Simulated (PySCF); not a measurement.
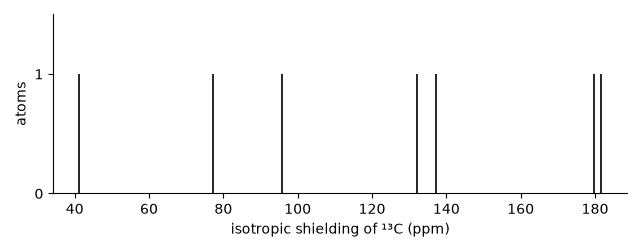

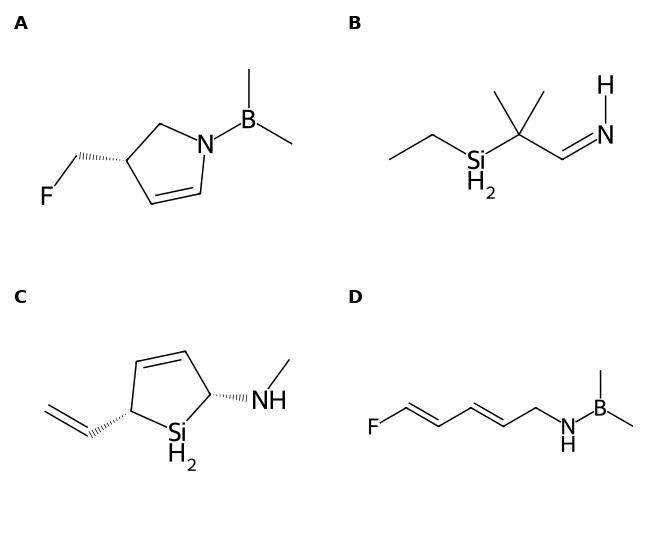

The sticks are computed shieldings of one of the molecules, for one fixed geometry (GFN2-xTB) with near-equal lines merged to their mean. Low shielding means a high chemical shift. Method: GIAO PBE0/pcSseg-1 NMR shielding, non-relativistic, gas phase (PySCF 2.14.0).

Question: Match the spectrum to a structure.

Answer: A, `CB(C)N1C=C[C@H](CF)C1`. Its 7 C atoms give lines at 41.2, 77.2, 95.9, 132.0, 137.2, 179.8, 181.6 ppm.

The geometry is semi-empirical. Around B, Si such bond lengths and angles can be off by a tenth of an ångström or more and by several degrees, and values that hang on the shape move with them.

Timing: 4 timed runs behind this (PBE0/pcSseg-1 NMR shielding; inputs of 22 to 23 atoms) took 40 to 52 s of wall time each, on one thread of various Intel Xeon processors. The hosts were shared with other jobs.
